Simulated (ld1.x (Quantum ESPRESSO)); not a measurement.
# Europium: generating and testing a PAW potential

Task: generate the file, and judge it by its errors in other configurations, its logarithmic derivatives, its ghosts and its cutoff.

The numbers are computed with ld1.x (Quantum ESPRESSO) 7.5 (PBE, scalar-relativistic, spin-unpolarised reference atom).

### 1 Starting point

Typed settings, in words:

- element: europium (Eu, Z = 63)
- type: PAW
- frozen core: [Kr] 4d10
- valence charge: 17
- reference configuration: 4f6 5s2 5p6 5d1 6s2 6p0
- partial waves: 5s (bound): rcut 2.15, rcutus 2.60 bohr; 6s (bound): rcut 2.15, rcutus 2.60 bohr; 5p (bound): rcut 2.10, rcutus 2.35 bohr; 6p (bound, empty): rcut 2.10, rcutus 2.35 bohr; 5d (bound): rcut 2.35, rcutus 3.15 bohr; 5d channel at 0.3 Ry: rcut 2.35, rcutus 3.15 bohr; 4f (bound): rcut 0.90, rcutus 1.00 bohr; 4f channel at -0.3 Ry: rcut 0.90, rcutus 1.00 bohr
- local potential: all-electron potential smoothed inside 2.55 bohr (lloc = -1)
- core correction: Bessel-smoothed model core inside 0.95 bohr
- augmentation charge: BESSEL, radius 0.75 bohr

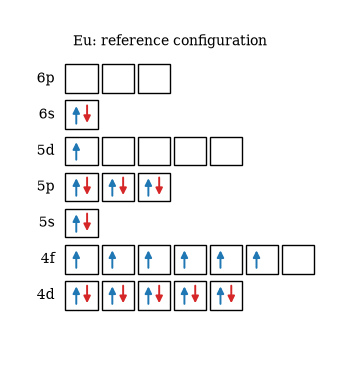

The outer shells as boxes. The arrows follow Hund's rule for the drawing; the calculation itself is spin-unpolarised.

The nodes and maxima of the atom's own shells, from an earlier all-electron run, set the scale for the radii.

All-electron outer shells of the reference configuration (PBE, scalar-relativistic, ld1.x):

| shell | level (eV) | outermost node (bohr) | outermost maximum (bohr) |
| --- | --- | --- | --- |
| 4p | -265.34 | 0.30 | 0.55 |
| 4d | -141.58 | 0.27 | 0.57 |
| 5s | -48.22 | 0.67 | 1.21 |
| 5p | -26.63 | 0.72 | 1.38 |
| 4f | -8.36 | – | 0.59 |
| 6s | -4.06 | 1.63 | 3.43 |
| 5d | -2.64 | 0.81 | 1.98 |
| 6p | -1.33 | 1.96 | 4.63 |

### 2 Generation

Contents of Eu.in:

```
 &input
   title='Eu', zed=63., rel=1, dft='PBE', iswitch=3,
   config='[Xe] 4f6 5d1 6s2 6p0',
   nld=4, rlderiv=3.40, eminld=-6.0, emaxld=5.0, deld=0.02
 /
 &inputp
   pseudotype=3, lpaw=.true., tm=.true., lloc=-1, rcloc=2.55,
   nlcc=.true., new_core_ps=.true., rcore=0.95,
   which_augfun='BESSEL', rmatch_augfun=0.75,
   file_pseudopw='Eu.UPF', file_wfcaegen='ae.wfc', file_wfcncgen='nc.wfc', file_beta='beta', file_chi='chi', file_wfcusgen='us.wfc'
 /
8
5S  1  0   2.00   0.00  2.15  2.60  0.0
6S  2  0   2.00   0.00  2.15  2.60  0.0
5P  2  1   6.00   0.00  2.10  2.35  0.0
6P  3  1   0.00   0.00  2.10  2.35  0.0
5D  3  2   1.00   0.00  2.35  3.15  0.0
5D  3  2   0.00   0.30  2.35  3.15  0.0
4F  4  3   6.00   0.00  0.90  1.00  0.0
4F  4  3   0.00  -0.30  0.90  1.00  0.0
 &test
   configts(1)='4f6 5s2 5p6 5d1 6s2 6p0'
 /
```

The run is started by

```bash
$ ld1.x < Eu.in > Eu.out
```

Output in Eu.out (without the banner and most projector matrices):

```text
     Program LD1 v.7.5
     --------------------------- All-electron run ----------------------------

     Eu
     scalar relativistic calculation

     atomic number is 63.00
     dft =PBE   lsd =0 sic =0 latt =0  beta=0.20 tr2=1.0E-14
     Exchange-correlation= PBE
                           (   1   4   3   4   0   0   0)
     mesh =1261 r(mesh) = 100.16965 a.u. xmin = -7.00 dx = 0.01250
     1 Ry =  13.60569312 eV, c = 137.03599908

     n l     nl                  e(Ry)          e(Ha)          e(eV)
     1 0     1S 1( 2.00)     -3555.6949     -1777.8475    -48377.6942
     2 0     2S 1( 2.00)      -584.3080      -292.1540     -7949.9155
     2 1     2P 1( 6.00)      -520.6097      -260.3048     -7083.2554
     3 0     3S 1( 2.00)      -129.0277       -64.5139     -1755.5119
     3 1     3P 1( 6.00)      -109.2084       -54.6042     -1485.8555
     4 0     4S 1( 2.00)       -26.0313       -13.0157      -354.1740
     4 1     4P 1( 6.00)       -19.5021        -9.7511      -265.3400
     3 2     3D 1(10.00)       -82.7226       -41.3613     -1125.4979
     5 0     5S 1( 2.00)        -3.5443        -1.7722       -48.2231
     5 1     5P 1( 6.00)        -1.9576        -0.9788       -26.6345
     4 2     4D 1(10.00)       -10.4058        -5.2029      -141.5784
     4 3     4F 1( 6.00)        -0.6147        -0.3073        -8.3633
     5 2     5D 1( 1.00)        -0.1940        -0.0970        -2.6390
     6 0     6S 1( 2.00)        -0.2984        -0.1492        -4.0594
     6 1     6P 1( 0.00)        -0.0981        -0.0490        -1.3343

     final scf error:  2.4E-15 reached in  33 iterations

     Etot =  -21687.884905 Ry,  -10843.942453 Ha, -295078.706505 eV

     Ekin =   23237.159284 Ry,   11618.579642 Ha,  316157.658275 eV
     Encl =  -52837.307666 Ry,  -26418.653833 Ha, -718888.193542 eV
     Eh   =    8395.562571 Ry,    4197.781286 Ha,  114227.447937 eV
     Exc  =    -483.299095 Ry,    -241.649548 Ha,   -6575.619174 eV

     normalization and overlap integrals

     s(1S/1S) =  1.000000  <r> =   0.0223  <r2> =    0.0007  r(max) =   0.0142
     s(2S/2S) =  1.000000  <r> =   0.0951  <r2> =    0.0107  r(max) =   0.0806
     s(2P/2P) =  1.000000  <r> =   0.0839  <r2> =    0.0086  r(max) =   0.0652
     s(3S/3S) =  1.000000  <r> =   0.2496  <r2> =    0.0712  r(max) =   0.2275
     s(3P/3P) =  1.000000  <r> =   0.2480  <r2> =    0.0713  r(max) =   0.2247
     s(4S/4S) =  1.000000  <r> =   0.5653  <r2> =    0.3605  r(max) =   0.5256
     s(4P/4P) =  1.000000  <r> =   0.5982  <r2> =    0.4069  r(max) =   0.5526
     s(3D/3D) =  1.000000  <r> =   0.2260  <r2> =    0.0600  r(max) =   0.1839
     s(5S/5S) =  1.000000  <r> =   1.3592  <r2> =    2.0776  r(max) =   1.2145
     s(5P/5P) =  1.000000  <r> =   1.5890  <r2> =    2.8687  r(max) =   1.3763
     s(4D/4D) =  1.000000  <r> =   0.6513  <r2> =    0.4919  r(max) =   0.5737
     s(4F/4F) =  1.000000  <r> =   0.8939  <r2> =    1.0538  r(max) =   0.5882
     s(5D/5D) =  1.000000  <r> =   2.8517  <r2> =   10.0548  r(max) =   1.9776
     s(6S/6S) =  1.000000  <r> =   4.0441  <r2> =   18.5864  r(max) =   3.4276
     s(6P/6P) =  1.000000  <r> =   5.6815  <r2> =   37.2585  r(max) =   4.6268

     ------------------------ End of All-electron run ------------------------

     --------------------- Generating PAW atomic setup --------------------

      Generating local potential from pseudized AE potential:
      Matching radius rcloc =   2.5500

      Local pseudo, rcloc= 2.539 Estimated cut-off energy=     3.88 Ry

      Computing core charge for nlcc:

       r > 0.96 : true rho core
      Core charge pseudized with two Bessel functions
      Integrated core pseudo-charge :  22.14
      Wfc-us  5S rcutus= 2.604  Estimated cut-off energy=     8.52 Ry
      Wfc-us  6S rcutus= 2.604  Estimated cut-off energy=    17.35 Ry
      Wfc-us  5P rcutus= 2.356  Estimated cut-off energy=    15.23 Ry
      Wfc-us  6P rcutus= 2.356  Estimated cut-off energy=    27.53 Ry
      Wfc-us  5D rcutus= 3.180  Estimated cut-off energy=    11.38 Ry
      Wfc-us  5D rcutus= 3.180  Estimated cut-off energy=    15.84 Ry
      Wfc-us  4F rcutus= 1.007  Estimated cut-off energy=   154.57 Ry
      Wfc-us  4F rcutus= 1.007  Estimated cut-off energy=   156.17 Ry

     Required augmentation: BESSEL   radius:    0.750000
     Suggested rho cutoff for augmentation: 271.00 Ry

     Estimated PAW energy = -641.546870 Ryd

     The PAW screened D coefficients
     0.34542     1.93625     0.00000     0.00000     0.00000     0.00000
     0.00000     0.00000
     1.93625     1.31074     0.00000     0.00000     0.00000     0.00000
     0.00000     0.00000
     0.00000     0.00000    -0.36010     0.10064     0.00000     0.00000
     0.00000     0.00000
     0.00000     0.00000     0.10064    -0.00932     0.00000     0.00000
     0.00000     0.00000
     0.00000     0.00000     0.00000     0.00000    -0.13029    -0.06376
     0.00000     0.00000
     0.00000     0.00000     0.00000     0.00000    -0.06376    -0.03142
     0.00000     0.00000
     0.00000     0.00000     0.00000     0.00000     0.00000     0.00000
   -11.26452    -6.66481
     0.00000     0.00000     0.00000     0.00000     0.00000     0.00000
    -6.66481    -3.95279

     The PAW descreened D coefficients (US)
     0.51891    -2.24256     0.00000     0.00000     0.00000     0.00000
     0.00000     0.00000
    -2.24256    -2.59393     0.00000     0.00000     0.00000     0.00000
     0.00000     0.00000
     0.00000     0.00000    -0.44912    -0.93203     0.00000     0.00000
     0.00000     0.00000
     0.00000     0.00000    -0.93203    -0.59778     0.00000     0.00000
     0.00000     0.00000
     0.00000     0.00000     0.00000     0.00000     2.07752     1.43572
     0.00000     0.00000
     0.00000     0.00000     0.00000     0.00000     1.43572     0.98544
     0.00000     0.00000
     0.00000     0.00000     0.00000     0.00000     0.00000     0.00000
    -9.12428    -5.35490
     0.00000     0.00000     0.00000     0.00000     0.00000     0.00000
    -5.35490    -3.15043

     ------------------- End of pseudopotential generation -------------------

     [... the all-electron block is printed once more ...]


     Computing logarithmic derivative in   3.40633
     Computing logarithmic derivative in   3.40633
     Computing the partial wave expansion
     R is outside the sphere for l=    0 j= 0.00
     R is outside the sphere for l=    0 j= 0.00
     R is outside the sphere for l=    1 j= 0.00
     R is outside the sphere for l=    1 j= 0.00
     R is outside the sphere for l=    2 j= 0.00
     R is outside the sphere for l=    2 j= 0.00
     R is outside the sphere for l=    3 j= 0.00
     R is outside the sphere for l=    3 j= 0.00

     ---------------------- Testing the pseudopotential ----------------------

     Eu
     scalar relativistic calculation

     atomic number is 63.00   valence charge is 17.00
     dft = SLA  PW   PBX  PBC   lsd =0 sic =0 latt =0  beta=0.20 tr2=1.0E-14
     mesh =1261 r(mesh) = 100.16965 xmin = -7.00 dx = 0.01250

     n l     nl             e AE (Ry)        e PS (Ry)    De AE-PS (Ry)
     4 3     4F   1( 6.00)       -0.61469       -0.61472        0.00004
     1 0     5S   1( 2.00)       -3.54433       -3.54434        0.00001
     2 1     5P   1( 6.00)       -1.95760       -1.95761        0.00001
     3 2     5D   1( 1.00)       -0.19396       -0.19398        0.00002
     2 0     6S   1( 2.00)       -0.29836       -0.29835       -0.00002
     3 1     6P   1( 0.00)       -0.09807       -0.09807       -0.00000

     eps = 3.8E-16  iter = 12

     Etot =  -21687.884905 Ry,  -10843.942453 Ha, -295078.706505 eV
     Etotps =  -641.546868 Ry,    -320.773434 Ha,   -8728.689804 eV

     Ekin =     363.344241 Ry,     181.672120 Ha,    4943.550240 eV
     Encl =    -693.787452 Ry,    -346.893726 Ha,   -9439.459163 eV
     Ehrt =     172.195340 Ry,      86.097670 Ha,    2342.836957 eV
     Ecxc =    -483.298997 Ry,    -241.649498 Ha,   -6575.617839 eV
     (Ecc =     -72.146776 Ry,     -36.073388 Ha,    -981.606901 eV)

     ---------------------- End of pseudopotential test ----------------------
```

Wall time 1.4 s (1 thread, shared host). This counts the later configuration tests of the new file too.

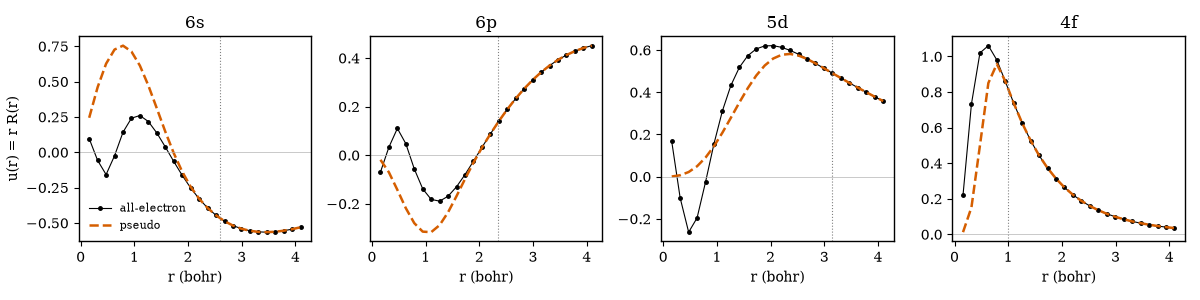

Bound waves of the atom and their pseudo partners (6s, 6p, 5d, 4f), with the matching radii dotted. The curves join 26 sampled radii, too few to resolve the innermost nodes.

### 3 Testing the new file in other configurations

Contents of Eu.test.in:

```
 &input
   title='Eu', zed=63., rel=1, dft='PBE', iswitch=2,
   config='[Xe] 4f6 5d1 6s2 6p0'
 /
 &test
   file_pseudo='Eu.UPF', nconf=8,
   configts(1)='4f6 5s2 5p6 5d1 6s2 6p0',
   configts(2)='4f7 5s2 5p6 5d0 6s2 6p0',
   configts(3)='4f7 5s2 5p6 5d0 6s1 6p0',
   configts(4)='4f7 5s2 5p6 5d0 6s0 6p0',
   configts(5)='4f7 5s1 5p6 5d0 6s2 6p0',
   configts(6)='4f7 5s2 5p6 5d1 6s0 6p0',
   configts(7)='4f5 5s2 5p6 5d0 6s0 6p0',
   configts(8)='4f7 5s2 5p6 5d0 6s0 6p1'
 /
```

The run is started by

```bash
$ ld1.x < Eu.test.in > Eu.test.out
```

Eu.test.out, the pseudopotential blocks:

```text
     ---------------------- Testing the pseudopotential ----------------------

     Eu
     scalar relativistic calculation

     atomic number is 63.00   valence charge is 17.00
     dft =SLA  PW   PBX  PBC   lsd =0 sic =0 latt =0  beta=0.20 tr2=1.0E-14
     mesh =1261 r(mesh) = 100.16965 xmin = -7.00 dx = 0.01250

     n l     nl             e AE (Ry)        e PS (Ry)    De AE-PS (Ry)
     4 3     4F   1( 6.00)       -0.61469       -0.61472        0.00004
     1 0     5S   1( 2.00)       -3.54433       -3.54434        0.00001
     2 1     5P   1( 6.00)       -1.95760       -1.95761        0.00001
     3 2     5D   1( 1.00)       -0.19396       -0.19398        0.00002
     2 0     6S   1( 2.00)       -0.29836       -0.29835       -0.00002
     3 1     6P   1( 0.00)       -0.09807       -0.09807       -0.00000

     eps = 3.6E-16  iter = 12

     Etot =  -21687.884905 Ry,  -10843.942453 Ha, -295078.706505 eV
     Etotps =  -641.546868 Ry,    -320.773434 Ha,   -8728.689804 eV

     Ekin =     363.344241 Ry,     181.672120 Ha,    4943.550240 eV
     Encl =    -693.787452 Ry,    -346.893726 Ha,   -9439.459163 eV
     Ehrt =     172.195340 Ry,      86.097670 Ha,    2342.836957 eV
     Ecxc =    -483.298997 Ry,    -241.649498 Ha,   -6575.617839 eV
     (Ecc =     -72.146776 Ry,     -36.073388 Ha,    -981.606901 eV)

     ---------------------- End of pseudopotential test ----------------------
```

7 tests gave no usable energy difference (4f7 5s2 5p6 5d0 6s2 6p0; 4f7 5s2 5p6 5d0 6s1 6p0; 4f7 5s2 5p6 5d0 6s0 6p0; 4f7 5s1 5p6 5d0 6s2 6p0; others); the test run stopped with "negative rho".

### 4 Logarithmic derivatives

Taken from the files of the generation run. The phase is arctan(r·u′/u) with u = r·R, unwrapped, with energies in Ry. A pole is an energy at which the radial function vanishes at the test radius. The pseudo phase is shifted by a multiple of π to meet the all-electron one at the reference energy. Levels narrower than the energy grid can be missing from the poles. The last column is the largest difference on the grid between −1 and +1 Ry.

```tsv
channel	radius (bohr)	reference (Ry)	poles AE	poles PS	window around the reference with phases within 0.05 rad (Ry)	largest difference near zero (rad)
s	3.41	-0.30	-3.53, 1.25	-3.53, 1.26	below 3.1	0.001
p	3.41	-0.10	-1.91, 2.25	-1.91, 1.82, 4.39	below 1.7	0.026
d	3.41	-0.19	0.21, 4.07	0.21, 3.59	below 1.7	0.000
f	3.41	-0.61	-0.60, 2.46	-0.60, 2.48	below 3.8	0.000
```

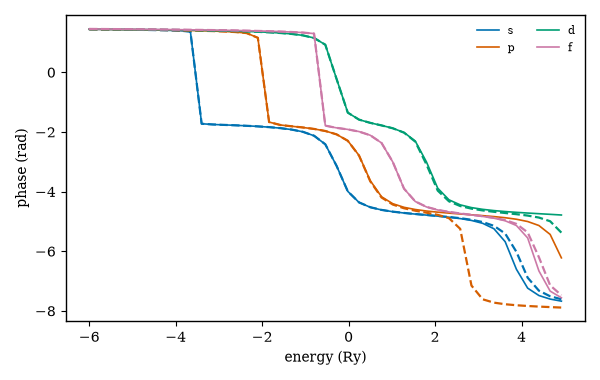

Phases by channel: all-electron solid, pseudo dashed.

### 5 Cutoff and ghost test in a Bessel basis

This step uses the generator's waves and projectors in a separate script. Basis: spherical Bessel functions vanishing at 20 bohr, q² up to the cutoff; potential fixed at the reference.

All-electron valence levels (Ry): 5s -3.5443, 6s -0.2984, 5p -1.9576, 6p -0.0981, 5d -0.1940, 4f -0.6147. The lowest levels of each channel (Ry) by cutoff; the last column sums, over occupied levels, occupation times the distance from the level at 400 Ry. A positive value at high cutoff is not a bound level.

| cutoff (Ry) | s #1 | s #2 | p #1 | p #2 | d #1 | f #1 | Σ f·Δε (mRy) |
| --- | --- | --- | --- | --- | --- | --- | --- |
| 8 | -3.5433 | -0.2742 | -1.9166 | -0.0819 | -0.1919 | 0.0950 | 4557.1 |
| 25 | -3.5443 | -0.2983 | -1.9575 | -0.0980 | -0.1940 | 0.0950 | 4259.1 |
| 50 | -3.5443 | -0.2984 | -1.9576 | -0.0980 | -0.1940 | 0.0950 | 4258.3 |
| 100 | -3.5443 | -0.2984 | -1.9576 | -0.0980 | -0.1940 | -0.5356 | 475.0 |
| 180 | -3.5443 | -0.2984 | -1.9576 | -0.0980 | -0.1940 | -0.6129 | 10.8 |
| 200 | -3.5443 | -0.2984 | -1.9576 | -0.0980 | -0.1940 | -0.6140 | 4.3 |
| 300 | -3.5443 | -0.2984 | -1.9576 | -0.0980 | -0.1940 | -0.6147 | 0.5 |
| 400 | -3.5443 | -0.2984 | -1.9576 | -0.0980 | -0.1940 | -0.6147 | 0.0 |

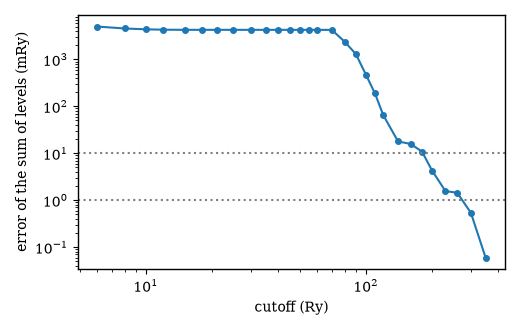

Occupation-weighted error of the valence levels against the cutoff; the dotted lines mark 10 and 1 mRy.

The sum stays within 10 mRy from 200 Ry and within 1 mRy from 300 Ry. The sum leaves out empty levels, which can need more. Ghost test: no level below the all-electron spectrum of its channel (s, p, d, f tested).

### 6 Results

```
                                                quantity                        value
               cutoffs for 10 and 1 mRy, occupied levels            200 Ry and 300 Ry
                                            bound ghosts                   none found
                                     configuration tests  no usable energy difference
largest phase difference near zero energy, channels read                    0.026 rad
         lowest eigenvalue of the overlap (Bessel basis)                    0.004 (s)
```

The overlap operator is nearly singular (0.004). The test run broke off, so later configurations gave nothing; no test gave an energy difference. By its cutoff, 200 Ry for the looser tolerance, it is very hard. The slowest occupied level is 4f: taken alone it needs 200 Ry to come within 1 mRy, against 15 Ry for 6s. No bound ghost shows below the valence levels. Near zero energy the phases of the channels with partial waves agree within 0.026 rad.
